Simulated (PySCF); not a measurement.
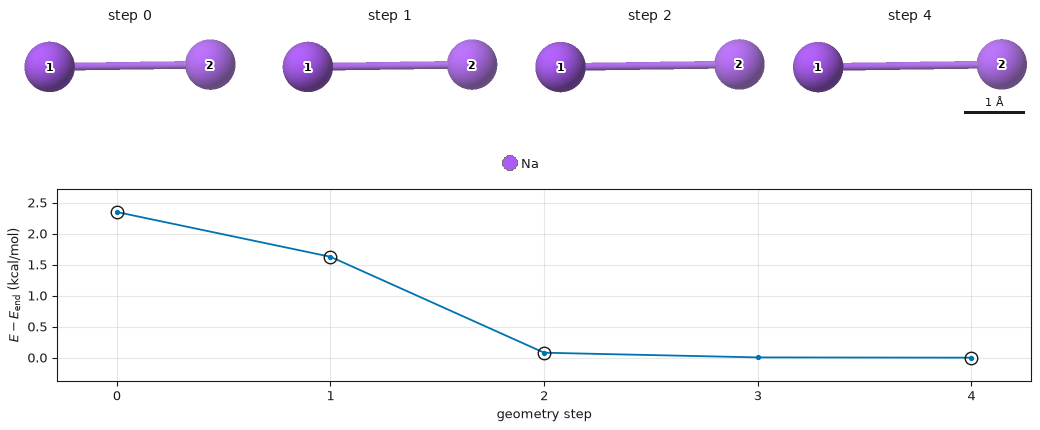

Frames of a relaxation of Na2, marked on the history of the run. Style: ball-and-stick. Shown face on.

The start comes from GFN2-xTB.

Computed with PBE0-D3(BJ)/def2-SVP geometry optimisation, gas phase in PySCF 2.14.0, density-fitted response routines. 

Q: What happens along the run?

A: The largest moves after the best rigid fit, 0.19 Å, are those of Na1 and Na2. Near-neighbour distances that change, for instance: Na1–Na2 2.737 → 3.126 Å. The energy falls by 2.35 kcal/mol in 4 geometry steps. From step 0 to 1: Na atoms move most (0.03 Å), energy −0.72 kcal/mol. From step 1 to 2: Na atoms move most (0.13 Å), energy −1.55 kcal/mol. From step 2 to 4: Na atoms move most (0.04 Å), energy −0.08 kcal/mol.

| step | E − E(0), kcal/mol |
| --- | --- |
| 0 | 0.00 |
| 1 | -0.72 |
| 2 | -2.27 |
| 3 | -2.34 |
| 4 | -2.35 |

Cost: the PBE0-D3(BJ)/def2-SVP geometry optimisation behind this (2 atoms in its input) needed 1.5 s (wall time) on one thread of Intel Xeon Platinum 8488C, with a peak memory of 0.23 GiB. The host was shared with other jobs.
